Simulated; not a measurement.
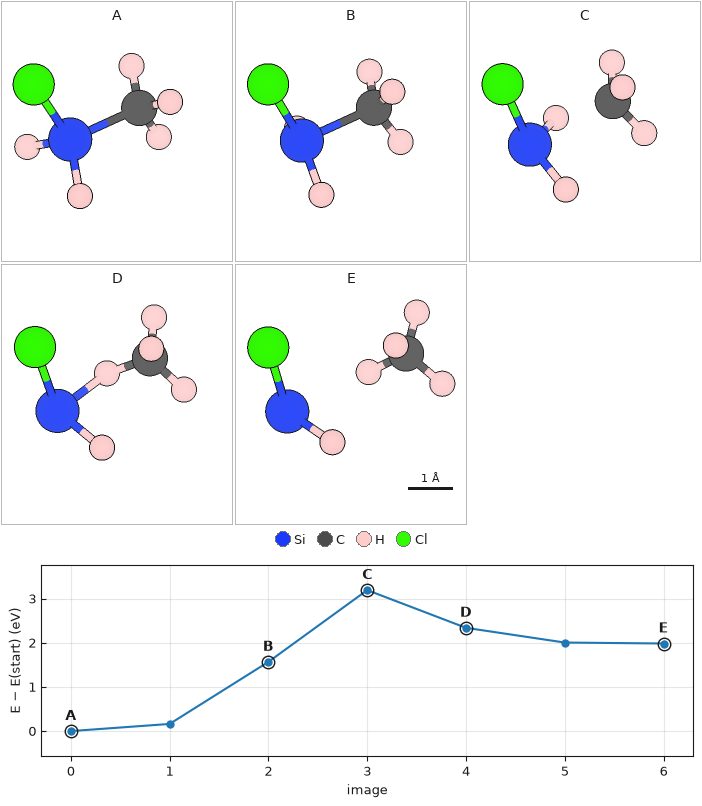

NEB run on CH5ClSi. Images are numbered from 0 (start) to 6 (end). Frames A to E are images 0, 2, 3, 4, 6. The picture is a ball-and-stick view, seen at a tilt.

These are results of an electronic-structure code, RKS PBE0-D4/def2-SVP, not measurements. Settings: 5 movable images; climbing image.

**Describe the mechanism and the energy profile.**

Breaking: C–Si (1.86 → 3.13 Å), H–Si (1.48 → 2.44 Å). Forming: C–H (2.77 → 1.10 Å). The highest point, image 3, lies 3.19 eV above the start and 1.21 eV above the end; the end is at +1.98 eV relative to the start. The band converged in 8 iterations. The largest component of the band force went from 5.5 to 0.038 eV/Å. The climbing image converged on the top of the path. Its curvatures weren't checked. The largest force component is 0.28 eV/Å at the start and 0.29 eV/Å at the end; unless such forces sit on atoms held in place, that end is no minimum, and the barrier measured from it can be far off.

Cost: 91 s on 2 threads of Arm Neoverse V1 (shared host).
